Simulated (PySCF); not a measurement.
**EPR calculation, with input and output: C₂H₅SSi**

- system: C₂H₅SSi, multiplicity 2, SMILES CC([SiH2])=S
- method: UKS B3LYP, pcH-1 on C H S Si, non-relativistic, mean-field spin-orbit, GIAO (PySCF 2.14.0)

It belongs to a series of runs on one base structure; here: X = H replaced by C(S)CH3.

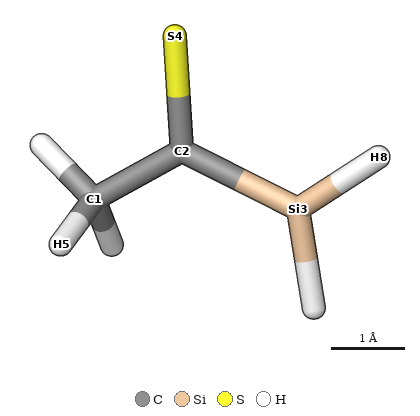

**Figure 1.** The structure (stick view, seen at a tilt; atoms are numbered from 1 in the order of the input).

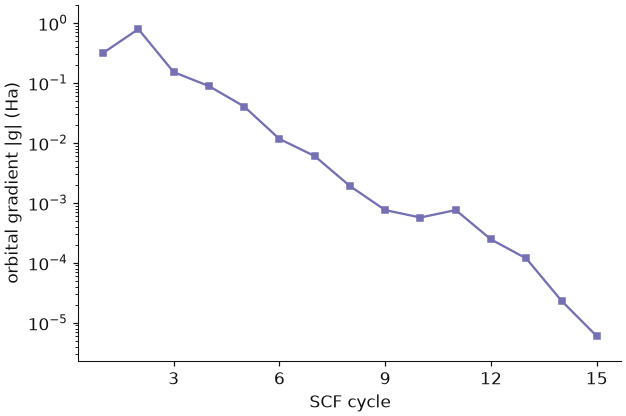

**Figure 2.** Convergence of the self-consistent field: orbital gradient |g| against the SCF cycle. All cycles printed in the log are drawn one after another.

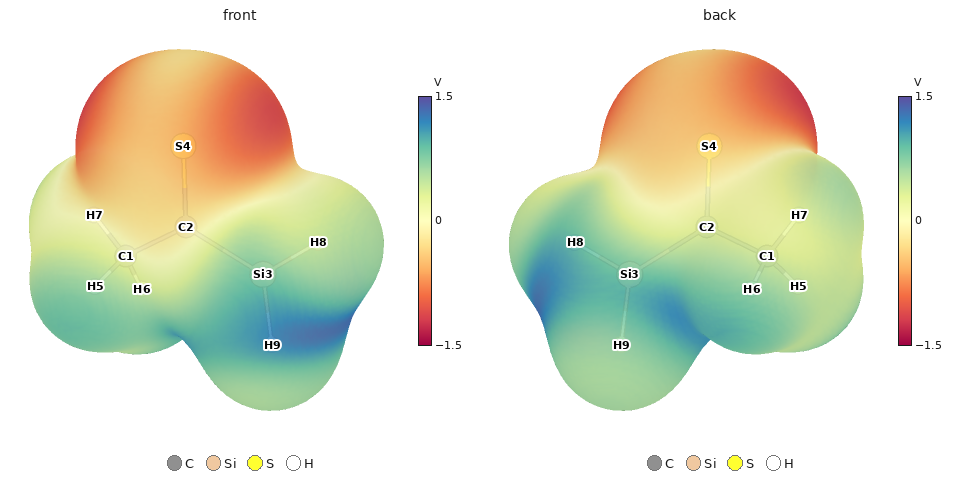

**Figure 3.** The molecular electrostatic potential painted on the density surface at 0.002 e/bohr³, seen at a tilt and from behind; the colour scale runs from red (negative) to blue (positive). A positive charge is drawn to the negative regions and a negative charge to the positive ones.

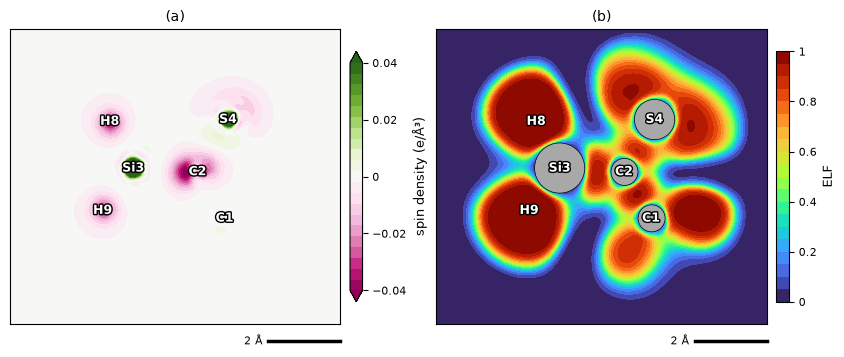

**Figure 4.** (a) spin density; (b) ELF on the plane of atoms H8, Si3 and H9. Grey discs, where drawn, cover atomic cores. Atoms in the plane: C, Si, S and H. C–S (1.68 Å): the ELF peaks at about 0.90 between the atoms (a shared electron pair). Si–H (1.45 Å): the ELF climbs to about 1 towards the hydrogen, as it does in any bond to H. The unpaired spin (1 electron) lies mostly on Si3 (about 0.6) and S4 (about 0.4), in electrons by Hirshfeld's partition.

The input and output of the run follow.

The input:
```
{"job": {"kind": "epr", "basis": "pcH-1"}, "charge": 0, "multiplicity": 2}
C     -1.312015    -0.079299     0.025801
C      0.049372     0.538187    -0.093874
Si     1.593157    -0.401731     0.024600
S      0.198089     2.201025    -0.318166
H     -1.564906    -0.234934     1.076430
H     -1.358833    -1.044497    -0.477313
H     -2.057129     0.588168    -0.402081
H      2.863811     0.284564    -0.073860
H      1.602015    -1.845489     0.213284
```

The first line tells a small driver script what to run in PySCF; the rest is the geometry in Å.

Command:
```bash
OMP_NUM_THREADS=1 python <driver script> task.json out
```

Output:
```
UKS, coarse grid
  cycle   1  E = -766.78864340  |g| = 3.15e-01
  cycle   2  E = -766.29198474  |g| = 7.88e-01
  cycle   3  E = -766.84499609  |g| = 1.51e-01
  cycle   4  E = -766.85724408  |g| = 8.84e-02
  cycle   5  E = -766.86135655  |g| = 4.03e-02
  cycle   6  E = -766.86236027  |g| = 1.16e-02
  cycle   7  E = -766.86257475  |g| = 6.01e-03
  cycle   8  E = -766.86265876  |g| = 1.90e-03
  cycle   9  E = -766.86266516  |g| = 7.55e-04
UKS, final grid
  cycle   1  E = -766.86267866  |g| = 5.68e-04
  cycle   2  E = -766.86267873  |g| = 7.56e-04
  cycle   3  E = -766.86267900  |g| = 2.45e-04
  cycle   4  E = -766.86267906  |g| = 1.18e-04
  cycle   5  E = -766.86267909  |g| = 2.32e-05
  cycle   6  E = -766.86267909  |g| = 5.96e-06
E = -766.86267909 Eh   <S^2> = 0.7702 (exact 0.7500)
g shifts (ppm)      1          2          3
  rmc          -168       -168       -168
  gc             -9         38         37
  oz_so         -12       8213      40681
  total        -188       8084      40551
hyperfine (MHz)  atom isotope    a_iso     a_fc   dipolar eigenvalues
    0   13C      -0.10      -0.10     -0.44      0.04      0.40
    1   13C     -28.83     -28.83    -11.17      4.25      6.93
    2  29Si    -109.30    -109.30   -141.41     70.50     70.91
    3   33S       9.25       9.25    -42.28    -40.94     83.22
    4    1H      -7.98      -7.98     -1.55     -0.36      1.91
    5    1H      -4.46      -4.46     -1.42     -1.12      2.53
    6    1H      -2.79      -2.79     -1.23     -0.71      1.94
    7    1H     -36.47     -36.47     -7.98      2.43      5.55
    8    1H     -33.92     -33.92     -9.34      2.80      6.54
```

Key numbers:

| quantity | value |
| --- | --- |
| outcome | converged |
| total energy | −766.862679 hartree |
| ⟨S²⟩ | 0.770 |
| isotropic g | 2.0185 |
| hardware | 1 CPU thread, shared host |
| wall time | 18 s |
| peak memory | 0.64 GiB |

Checks after the run noted: orbitally degenerate or nearly so: second-order g, spin-orbit hyperfine and D do not apply.

Hardware used: one thread of Arm Neoverse V1. The machine was shared with other jobs.
